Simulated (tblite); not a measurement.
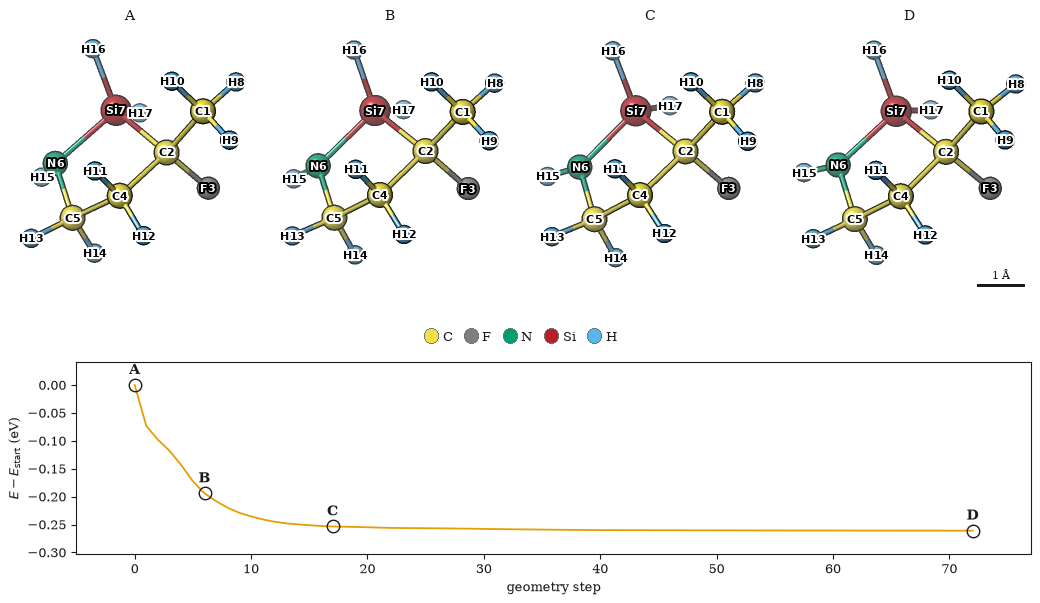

Frames of a relaxation of C4H10FNSi, marked on the history of the run. Style: ball-and-stick. Shown from a free direction.

Computed with GFN2-xTB geometry optimisation, gas phase in tblite. 

> What happens along the run?

The largest move after the best rigid fit is that of H15, 0.47 Å. By element the largest moves are H 0.47 Å, N 0.07 Å, C 0.06 Å, Si 0.05 Å, F 0.04 Å. Near-neighbour distances that change, for instance: C2–F3 1.357 → 1.409 Å, N6–Si7 1.744 → 1.714 Å, Si7–H16 1.492 → 1.463 Å, C5–N6 1.476 → 1.453 Å. Bond angles that change, for instance: Si7–N6–H15 109.5° → 125.0°, N6–Si7–H17 108.0° → 118.3°, C2–Si7–H17 114.7° → 108.9°. Over 72 geometry steps the energy falls by 0.261 eV. From step 0 to 6: H15 moves most (0.19 Å), energy −0.194 eV. From step 6 to 17: H15 moves most (0.17 Å), energy −0.059 eV. From step 17 to 72: H15 moves most (0.15 Å), energy −0.008 eV.
